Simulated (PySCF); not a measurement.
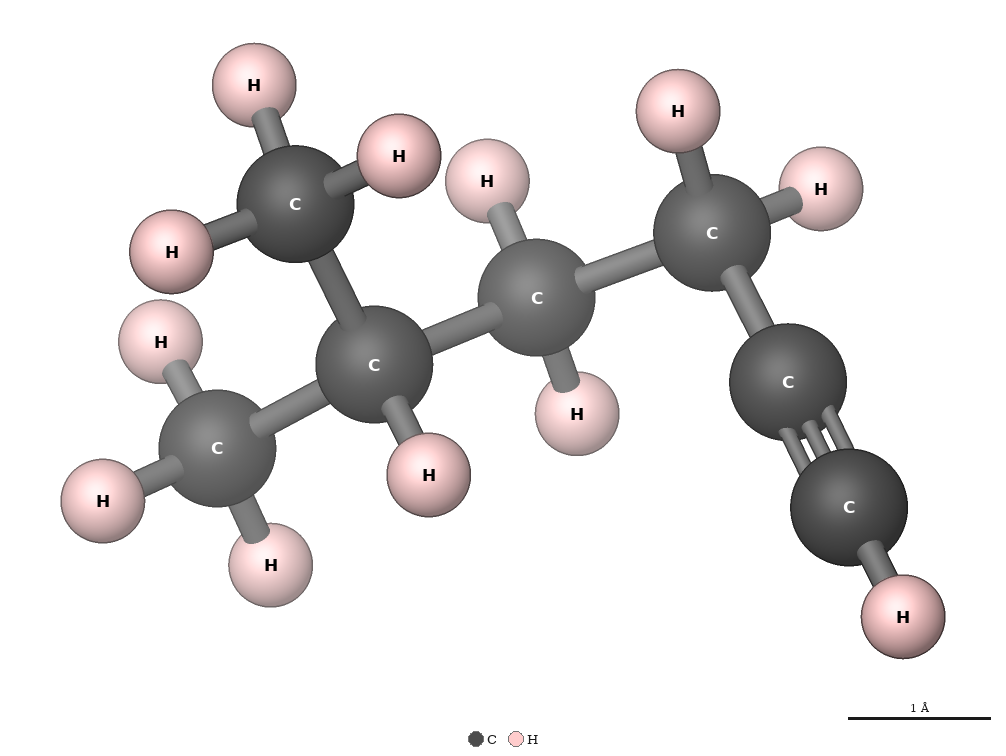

Distant atoms are faded towards the background colour. Computed geometry: GFN2-xTB optimisation. No frequency run is at hand to confirm it as a minimum. Masses are those of the most abundant isotopes; constants are for the rigid equilibrium geometry.

> What kind of rotor is it, and what are its rotational constants in cm⁻¹?

An asymmetric top (C1): A = 0.144, B = 0.0484, C = 0.0477 cm⁻¹. Ray's parameter κ is −0.99, close to the prolate limit.

The TDDFT CAM-B3LYP/def2-SVPD run behind this (19 atoms in its input) took 51 s of wall time on one thread (processor not recorded).
